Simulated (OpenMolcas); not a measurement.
## Multiconfigurational calculation for Pa⁴⁺ complex

- system: Pa⁴⁺ with 6 ligands (F and Cl; tetragonal octahedron, 2.21 Å), neutralised by 6 outer point charges of +0.33 e, whose field is part of the energies.
- method: state-averaged CASSCF, active space 1 electron in the shell 5f, basis ANO-RCC-VDZP on the metal and ANO-RCC-VDZP on the ligands, DKH2 scalar Hamiltonian, spin-orbit coupling by RASSI with atomic mean-field integrals (OpenMolcas)

### Input
```
&GATEWAY
Coord
7

Pa 0.0 0.0 0.0
F 2.210000 0.000000 0.000000
F 0.000000 2.210000 0.000000
F -2.210000 0.000000 0.000000
F 0.000000 -2.210000 0.000000
Cl 0.000000 0.000000 2.660840
Cl 0.000000 0.000000 -2.660840
Basis=Pa.ANO-RCC-VDZP,Cl.ANO-RCC-VDZP,F.ANO-RCC-VDZP
Group=XYZ
NoMove
AngMom=0.0 0.0 0.0
AMFI
RICD
XField
3 Angstrom 0
5.010000 0.000000 0.000000 0.333333
0.000000 5.010000 0.000000 0.333333
0.000000 0.000000 5.460840 0.333333
&SEWARD
&RASSCF
FileOrb=start.orb
Symmetry=2
Spin=2
nActEl=1 0 0
Inactive=40 41
Ras2=0 7
CIRoot=7 7 1
SDav=7
CIMx=300
Iter=150 100
PrWF=0.3
OrbListing=Nothing
MaxOrb=0
LevShft=1.0
>>> COPY $Project.JobIph JOB001
&RASSI
NrOfJobIphs=1 7
1 2 3 4 5 6 7
IphNames
JOB001
EJob
SpinOrbit
DIPRint=1.0
SOCoupling=1000.0
Subsets=2
Property=9
'ANGMOM' 1 'ANGMOM' 2 'ANGMOM' 3 'MLTPL  1' 1 'MLTPL  1' 2 'MLTPL  1' 3
'AMFI' 1 'AMFI' 2 'AMFI' 3
SOProperty=3
'ANGMOM' 1 'ANGMOM' 2 'ANGMOM' 3
```

The file start.orb holds starting orbitals from an earlier step. A driver script formed the levels outside the program, from RASSI's spin-orbit matrix and the active-space energies, averaged over the components of each term or state.

Run as:
```bash
OMP_NUM_THREADS=1 MOLCAS_MEM=2457 MOLCAS_PROJECT=a pymolcas a.inp > a.log  # once for each step of the input, in one work folder
```

### Output (extracts)
```
--- SEWARD ---
Basis set label: PA.ANO-RCC...8S7P5D3F1G.

      Electronic valence basis set:
      ------------------
      Associated Effective Charge  91.000000 au
      Associated Actual Charge     91.000000 au
      Nuclear Model: Point charge

      Shell  nPrim  nBasis  Cartesian Spherical Contaminant
         s      27       8        X
         p      24       7        X
         d      18       5                 X
         f      14       3                 X
         g       6       1                 X
                  Relativistic Douglas-Kroll-Hess integrals:
                    - DKH order of Hamiltonian: 2
                    - DKH order of Properties : 0
                  Atomic mean-field integrals
--- RASSCF ---
Wave function specifications:
      -----------------------------

      Number of closed shell electrons         162
      Number of electrons in active shells       1
      Max number of holes in RAS1 space          0
      Max nr of electrons in RAS3 space          0
      Number of inactive orbitals               81
      Number of active orbitals                  7
      Number of secondary orbitals              88
      Spin quantum number                      0.5
      State symmetry                             2
Orbital specifications:
      -----------------------

      Symmetry species                           1   2
                                                ag  au
      Frozen orbitals                            0   0
      Inactive orbitals                         40  41
      Active orbitals                            0   7
      RAS1 orbitals                              0   0
      RAS2 orbitals                              0   7
      RAS3 orbitals                              0   0
      Secondary orbitals                        48  40
      Deleted orbitals                           0   0
      Number of basis functions                 88  88
      Number of CSFs                             7
      Number of root(s) required                 7
      Iter CI   SX   CI       RASSCF       Energy    max ROT     max BLB   max BLB  Level Ln srch  Step   QN
          iter iter root      energy       change     param      element    value   shift minimum  type update
 Nr of preliminary CI iterations:   1
      Total energies have been shifted. Add               -28000.00 au
        1   1   10    0  -497.97822908    0.00E+00  -7.47E-02   25  64 1 -2.83E-01*  0.73   0.00    SX    NO
        2   1   10    0  -498.75186240   -7.74E-01* -5.29E-02   40  52 1  1.59E-01*  0.68   0.00    SX    NO
        3   1    9    0  -498.86051284   -1.09E-01*  2.32E-02   40  52 1  7.31E-02*  0.76   0.00    SX    NO
        4   1    9    0  -498.88152498   -2.10E-02*  1.14E-02   40  52 1  3.63E-02*  0.77   0.00    SX    NO
        5   1    9    0  -498.88735163   -5.83E-03*  1.26E-02   40  52 1  1.88E-02*  0.78   2.20    LS   YES
        6   1    9    0  -498.88983937   -2.49E-03*  3.06E-03   41  58 2 -6.49E-03*  0.79   1.09    QN   YES
        7   1    8    0  -498.89013787   -2.99E-04*  1.88E-03   41  58 2 -3.20E-03*  0.79   1.62    LS   YES
        8   1    8    0  -498.89018935   -5.15E-05*  6.45E-04   22  61 2 -2.32E-03*  0.79   1.02    QN   YES
        9   1    8    0  -498.89023069   -4.13E-05* -6.72E-04   41  45 2  9.26E-04*  0.79   1.44    QN   YES
       10   1    7    0  -498.89024176   -1.11E-05* -3.47E-04   41  45 2  4.10E-04*  0.79   1.26    QN   YES
       11   1    7    0  -498.89024340   -1.64E-06* -1.33E-04   35  80 2  1.74E-04*  0.79   1.38    QN   YES
       12   1    6    0  -498.89024371   -3.09E-07* -3.61E-05   30  54 1 -6.65E-05   0.79   1.24    QN   YES
       13   1    5    0  -498.89024375   -4.02E-08*  1.56E-05   30  54 1 -3.44E-05   0.79   1.34    QN   YES
       14   1    5    0  -498.89024376   -7.55E-09   6.93E-06   30  54 1 -1.23E-05   0.79   1.29    QN   YES
      Convergence after 14 iterations
       15   1    5    0  -498.89024376   -1.34E-09   6.93E-06   34  80 1 -5.06E-06   0.79   1.29    QN   YES
      Natural orbitals and occupation numbers for root  1
      sym 2:  -0.000000   1.000000   0.000000   0.000000   0.000000   0.000000  -0.000000
      Natural orbitals and occupation numbers for root  2
      sym 2:   1.000000  -0.000000   0.000000  -0.000000   0.000000   0.000000  -0.000000
      Natural orbitals and occupation numbers for root  3
      sym 2:   0.000000   0.000000   1.000000  -0.000000   0.000000  -0.000000  -0.000000
::    RASSCF root number  1 Total energy: -28498.90557094
::    RASSCF root number  2 Total energy: -28498.89816944
::    RASSCF root number  3 Total energy: -28498.89816944
::    RASSCF root number  4 Total energy: -28498.89356382
::    RASSCF root number  5 Total energy: -28498.88835386
::    RASSCF root number  6 Total energy: -28498.87393941
::    RASSCF root number  7 Total energy: -28498.87393941
--- RASSI ---
SPIN-FREE ENERGIES:
  (Shifted by EMIN (a.u.) =     -28498.9055709389)

 SF State       Relative EMIN(au)   Rel lowest level(eV)    D:o, cm**(-1)

     1             0.0000000000        0.0000000000              0.0000
     2             0.0074014946        0.2014049282           1624.4403
     3             0.0074014946        0.2014049282           1624.4403
     4             0.0120071187        0.3267303450           2635.2580
     5             0.0172170764        0.4685005170           3778.7115
     6             0.0316315333        0.8607378699           6942.3191
     7             0.0316315333        0.8607378699           6942.3191
     Dipole printing threshold changed to   1.00000000E+00
Eigenvalues of complex Hamiltonian:
   -----------------------------------
  (Shifted by EMIN (a.u.) =     -28498.9055709389)

 SO State       Relative EMIN(au)   Rel lowest level(eV)    D:o, cm**(-1)

     1            -0.0110207523        0.0000000000              0.0000
     2            -0.0110207523        0.0000000000              0.0000
     3            -0.0025251419        0.2311773352           1864.5710
     4            -0.0025251419        0.2311773352           1864.5710
     5             0.0062229366        0.4692246774           3784.5523
     6             0.0062229366        0.4692246774           3784.5523
     7             0.0159101998        0.7328285399           5910.6608
     8             0.0159101998        0.7328285399           5910.6608
     9             0.0247447858        0.9732298720           7849.6283
    10             0.0247447858        0.9732298720           7849.6283
    11             0.0328786329        1.1945631255           9634.8014
    12             0.0328786329        1.1945631255           9634.8014
    13             0.0410795900        1.4177225368          11434.7034
    14             0.0410795900        1.4177225368          11434.7034
Weights of the five most important spin-orbit-free states for each spin-orbit state.

 SO State  Total energy (au)           Spin-free states, spin, and weights
 -------------------------------------------------------------------------------------------------------
    1        -0.011021       1 0.5  0.5935    3 0.5  0.1444    2 0.5  0.1444    4 0.5  0.1156    7 0.5  0.0011
    2        -0.011021       1 0.5  0.5935    3 0.5  0.1444    2 0.5  0.1444    4 0.5  0.1156    7 0.5  0.0011
    3        -0.002525       2 0.5  0.3295    3 0.5  0.3295    5 0.5  0.2950    7 0.5  0.0230    6 0.5  0.0230
    4        -0.002525       2 0.5  0.3295    3 0.5  0.3295    5 0.5  0.2950    7 0.5  0.0230    6 0.5  0.0230
    5         0.006223       4 0.5  0.4988    7 0.5  0.1591    6 0.5  0.1591    2 0.5  0.0913    3 0.5  0.0913
    6         0.006223       4 0.5  0.4988    7 0.5  0.1591    6 0.5  0.1591    2 0.5  0.0913    3 0.5  0.0913
    7         0.015910       1 0.5  0.4016    2 0.5  0.2243    3 0.5  0.2243    4 0.5  0.1474    7 0.5  0.0012
    8         0.015910       1 0.5  0.4016    2 0.5  0.2243    3 0.5  0.2243    4 0.5  0.1474    7 0.5  0.0012
    9         0.024745       5 0.5  0.6735    3 0.5  0.1609    2 0.5  0.1609    6 0.5  0.0024    7 0.5  0.0024
   10         0.024745       5 0.5  0.6735    3 0.5  0.1609    2 0.5  0.1609    6 0.5  0.0024    7 0.5  0.0024
   11         0.032879       6 0.5  0.3387    7 0.5  0.3387    4 0.5  0.2382    3 0.5  0.0400    2 0.5  0.0400
   12         0.032879       6 0.5  0.3387    7 0.5  0.3387    4 0.5  0.2382    3 0.5  0.0400    2 0.5  0.0400
```

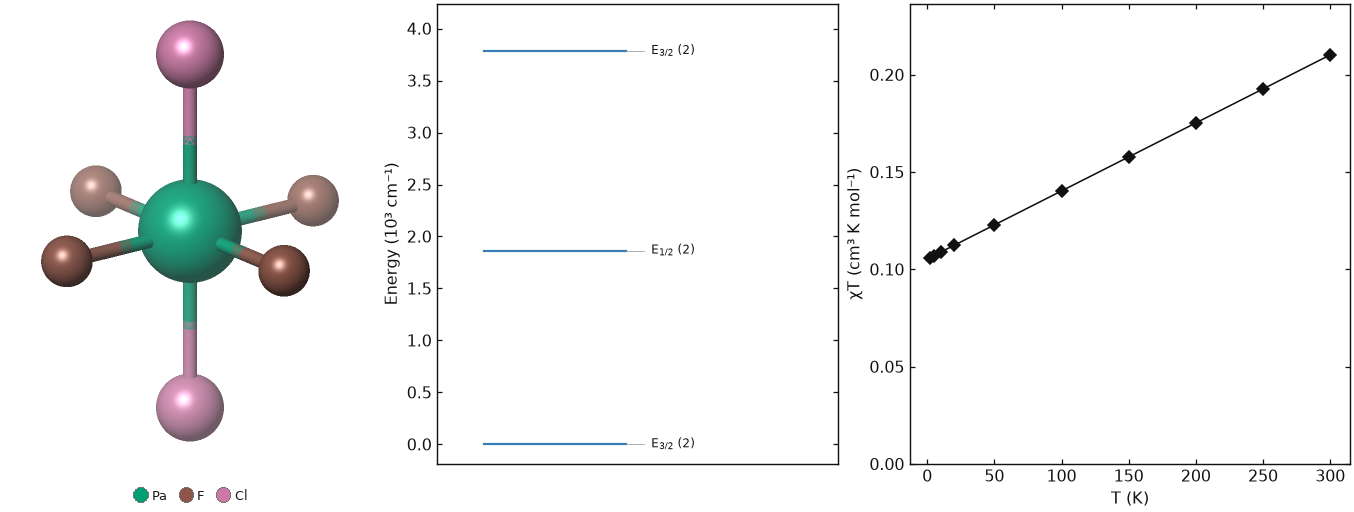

Pa⁴⁺ (5f) with 6 ligands, F⁻ with axial Cl⁻, at 2.21 Å (arrangement: tetragonal octahedron, D4h), axial distortion 1.204, neutralised by outer point charges of +0.33 e, and its levels and susceptibility. Labels give the representation in O, Td, D4 or D3 as the site allows (double group for half-integer spin) where it could be assigned and, in brackets, the degeneracy; spin-free states, where drawn, share the zero of the spin-orbit levels. Powder susceptibility by Van Vleck's formula. The ground level is E₃/₂, a Kramers doublet, 100 % from states of spin multiplicity 2, effective J = 2.61, with |mJ| = 3/2 the largest share (82 %). Its principal g values are 1.04, 1.04 and 1.10. The next level lies at 1,860 cm⁻¹ (E₁/₂). The lowest J multiplet spreads over 3,780 cm⁻¹. χT is 0.106 cm³ K mol⁻¹ at 2 K and 0.210 at 300 K, an effective moment of 1.30 μB. The active orbitals hold 95 to 100 % metal character (Löwdin), and the Mulliken charge of the metal is +2.42.

### Key numbers

- outcome: converged
- energy of the lowest spin-free term: −28498.90557 hartree
- energy of the lowest spin-orbit level: −28498.91659 hartree
- largest spread among components of a term: 0.0 cm⁻¹
- hardware: 1 thread of Intel Xeon @ 2.50GHz (Skylake/Cascade Lake), 16 GiB of memory available, shared host
- wall time: 22 s
- peak memory: 1.3 GiB

### Notes

Caveats: covalent bonds, ligand orbitals missing from the active space; distances are set from ionic radii, not optimised.
